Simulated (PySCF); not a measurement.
**Two runs on C$_{4}$H$_{3}$F**

System: C$_{4}$H$_{3}$F, SMILES FC=C1C=C1.
Method of the first run: TDDFT PBE0/def2-SVP, vertical, gas phase, core orbitals frozen in the response (PySCF 2.14.0).

The geometry comes from this level: PBE0-D3(BJ)/def2-SVP. Text and figures count atoms from 1; the logs count them from 0 in places.

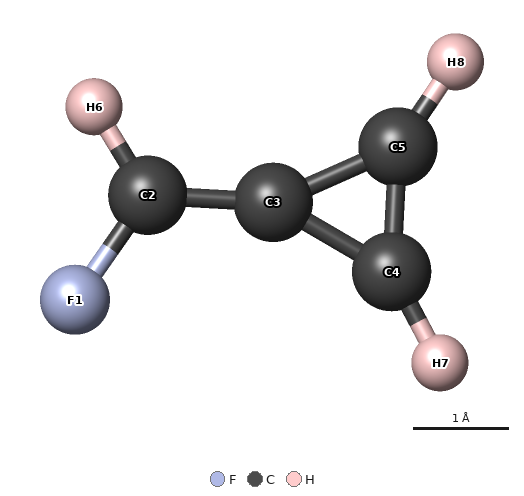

**Figure 1.** The structure (ball-and-stick view, seen on its broad side; atoms are numbered from 1 in the order of the input). Bond lengths as drawn: C–C 1.32 to 1.44 Å, C–F 1.35 Å and C–H 1.09 Å.

The input, the first run:
```
{"job": {"kind": "uv", "xc": "PBE0", "basis": "def2-SVP"}, "charge": 0, "multiplicity": 1}
F      1.895199     0.864102     1.245044
C      1.094203    -0.172300     0.929596
C      0.088787    -0.042647     0.077728
C     -0.733251     0.717592    -0.833530
C     -1.033854    -0.553637    -0.669136
H      1.355849    -1.102592     1.436440
H     -0.941293     1.671595    -1.311130
H     -1.667135    -1.401916    -0.918597
```

The first line tells a small driver script what to run in PySCF; the rest is the geometry in Å.

Launched with:
```bash
OMP_NUM_THREADS=1 python <driver script> task.json out
```

Hardware: 1 CPU thread, shared host.

Output (the first run):
```
coarse grid: 7296 points
cycle   1  E = -253.3885944155  dE =  8.469e-01  |g| = 4.309e-01  |ddm| = 3.145e+00
cycle   2  E = -253.3785649620  dE =  1.003e-02  |g| = 5.348e-01  |ddm| = 1.104e+00
cycle   3  E = -253.4253482267  dE = -4.678e-02  |g| = 5.832e-02  |ddm| = 6.270e-01
cycle   4  E = -253.4258916330  dE = -5.434e-04  |g| = 2.820e-02  |ddm| = 7.804e-02
cycle   5  E = -253.4260746579  dE = -1.830e-04  |g| = 8.855e-03  |ddm| = 3.367e-02
cycle   6  E = -253.4260921835  dE = -1.753e-05  |g| = 3.010e-03  |ddm| = 1.001e-02
cycle   7  E = -253.4260942273  dE = -2.044e-06  |g| = 8.230e-04  |ddm| = 3.387e-03
final grid: 72552 points
cycle   8  E = -253.4634784667  dE = -1.293e-05  |g| = 5.340e-03  |ddm| = 1.620e-02
cycle   9  E = -253.4634745221  dE =  3.945e-06  |g| = 7.129e-03  |ddm| = 1.184e-02
cycle  10  E = -253.4634853280  dE = -1.081e-05  |g| = 9.572e-04  |ddm| = 6.889e-03
cycle  11  E = -253.4634855312  dE = -2.032e-07  |g| = 1.668e-04  |ddm| = 1.043e-03
cycle  12  E = -253.4634855364  dE = -5.216e-09  |g| = 8.910e-05  |ddm| = 2.385e-04
cycle  13  E = -253.4634855383  dE = -1.841e-09  |g| = 9.493e-06  |ddm| = 8.168e-05
cycle  14  E = -253.4634855383  dE = -4.661e-12  |g| = 8.228e-06  |ddm| = 1.728e-05
converged SCF energy = -253.4634855383

Static polarisability (au): isotropic 39.293, principal 20.829 39.527 57.522

Singlet excitations
state   eV       nm        f      main configurations
  1   3.9817    311.4   0.01312   H->L 0.99
  2   6.4733    191.5   0.00210   H->L+2 0.87
  3   6.7896    182.6   0.00029   H-1->L 0.94
  4   7.0562    175.7   0.00005   H->L+3 0.96
  5   7.6194    162.7   0.00184   H->L+4 0.91
  6   7.6807    161.4   0.48189   H->L+1 0.94
  7   7.7549    159.9   0.00001   H-2->L 0.71, H-4->L 0.25
  8   8.1745    151.7   0.00068   H->L+5 0.96
  9   8.8158    140.6   0.00004   H-4->L 0.72, H-2->L 0.24
 10   9.3500    132.6   0.07448   H-3->L 0.87

Triplet excitations (Tamm-Dancoff, eV): 2.9402 4.6144 6.0499 6.2706
```

The second run used a changed input.

The two runs side by side:

```tsv
quantity	the first run	the second run
outcome	converged	converged
total energy (hartree)	−253.463486	−253.641724
HOMO (eV)	−5.80	−5.52
LUMO (eV)	−0.63	−0.29
dipole moment (D)	3.04	2.98
lowest excitation (eV)	3.98	4.03
SCF iterations	14	14
strongest computed line (eV)	7.68	7.79
basis functions	85	76
wall time (shared host)	5.5 s	4.8 s
```

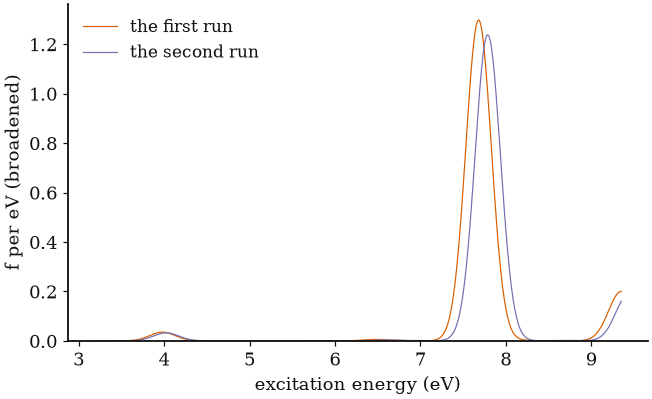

**Figure 2.** Absorption of the two runs from their computed states, each broadened by a Gaussian of 0.35 eV full width; the range ends where the shorter list of states ends.

What was changed in the input?

The change (lines with − go, lines with + come):
```diff
-"basis": "def2-SVP"
+"basis": "6-31G*"
```

The total energy of the second run is 111.8 kcal/mol lower, which measures the change of settings and not a stability. The HOMO goes from −5.80 to −5.52 eV. The LUMO goes from −0.63 to −0.29 eV. The dipole moment goes from 3.04 to 2.98 D. The lowest excitation goes from 3.98 to 4.03 eV. The strongest computed line goes from 7.68 to 7.79 eV (the strongest in each run, whichever transition that is). The number of SCF iterations is the same. The basis functions go from 85 to 76.

Output (the second run):
```
coarse grid: 7296 points
cycle   1  E = -253.6276345831  dE =  8.950e-01  |g| = 4.511e-01  |ddm| = 2.888e+00
cycle   2  E = -253.6190387398  dE =  8.596e-03  |g| = 5.523e-01  |ddm| = 9.706e-01
cycle   3  E = -253.6688818090  dE = -4.984e-02  |g| = 6.191e-02  |ddm| = 5.521e-01
cycle   4  E = -253.6695576778  dE = -6.759e-04  |g| = 2.755e-02  |ddm| = 8.417e-02
cycle   5  E = -253.6697250576  dE = -1.674e-04  |g| = 9.664e-03  |ddm| = 3.175e-02
cycle   6  E = -253.6697465672  dE = -2.151e-05  |g| = 2.765e-03  |ddm| = 9.594e-03
cycle   7  E = -253.6697482190  dE = -1.652e-06  |g| = 9.065e-04  |ddm| = 2.999e-03
final grid: 72552 points
cycle   8  E = -253.6417145782  dE = -1.473e-05  |g| = 6.374e-03  |ddm| = 1.488e-02
cycle   9  E = -253.6417087672  dE =  5.811e-06  |g| = 8.654e-03  |ddm| = 1.394e-02
cycle  10  E = -253.6417240231  dE = -1.526e-05  |g| = 1.042e-03  |ddm| = 8.068e-03
cycle  11  E = -253.6417242644  dE = -2.414e-07  |g| = 1.912e-04  |ddm| = 1.044e-03
cycle  12  E = -253.6417242717  dE = -7.251e-09  |g| = 9.549e-05  |ddm| = 2.600e-04
cycle  13  E = -253.6417242738  dE = -2.098e-09  |g| = 1.116e-05  |ddm| = 8.693e-05
cycle  14  E = -253.6417242738  dE = -6.764e-12  |g| = 9.640e-06  |ddm| = 1.807e-05
converged SCF energy = -253.6417242738

Static polarisability (au): isotropic 37.296, principal 16.603 38.934 56.352

Singlet excitations
state   eV       nm        f      main configurations
  1   4.0251    308.0   0.01204   H->L 0.99
  2   6.5443    189.5   0.00118   H->L+2 0.95
  3   6.8829    180.1   0.00048   H-1->L 0.95
  4   7.5140    165.0   0.00093   H->L+3 0.99
  5   7.7878    159.2   0.46104   H->L+1 0.94
  6   7.8176    158.6   0.00001   H-2->L 0.72, H-4->L 0.25
  7   8.3451    148.6   0.00011   H->L+4 0.95
  8   8.6660    143.1   0.00069   H->L+5 0.98
  9   8.9309    138.8   0.00004   H-4->L 0.72, H-2->L 0.24
 10   9.4351    131.4   0.07041   H-3->L 0.87

Triplet excitations (Tamm-Dancoff, eV): 2.9642 4.6529 6.0570 6.3526
```

Hardware used for the timed runs behind this: one thread of Arm Neoverse V1. The machines were shared with other jobs.
